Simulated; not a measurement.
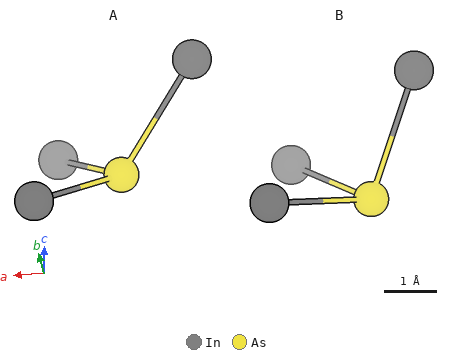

Two geometries of a defect cell of composition In$_{31}$As$_{31}$, drawn at one scale. One is the start of a relaxation, the other its converged end. The picture is a ball-and-stick view of the atoms within 4.2 Å of the atom that moves most (axes of the cell of the calculation (origin shifted)), seen from a free direction.

Method: DFT, PBEsol, PAW, plane waves. Settings: plane-wave cutoff 420 eV; k-point mesh 1 × 1 × 1; mesh shifted by (0.25, 0.25, 0.25); no spin polarisation; atoms relaxed in a fixed cell; force threshold 0.03 eV/Å; at most 80 steps.

Which of the two is the end point?

Structure B is the relaxed one. Over 7 geometry steps the energy falls by 1.488 eV per cell of the calculation. Largest force component: 0.82 eV/Å at the start, 0.0084 eV/Å at the end. The largest move is that of an As atom, 0.66 Å along [−1 −1 −1]. Largest moves by element: As 0.66 Å, In 0.55 Å. The lattice vectors keep their values. Among the contacts that change: As–In 2.581 → 2.671 Å, As–In 2.640 → 2.672 Å, As–In 2.664 → 2.671 Å. Among the angles between lasting bonds that change: In–As–In 111.5° → 96.4°, In–As–In 110.3° → 96.4°, In–As–In 109.0° → 96.4°. Cost: 8.5 s on 1 × NVIDIA GB200 with 8 threads of Arm Neoverse-V2, peak memory 2.1 GiB.
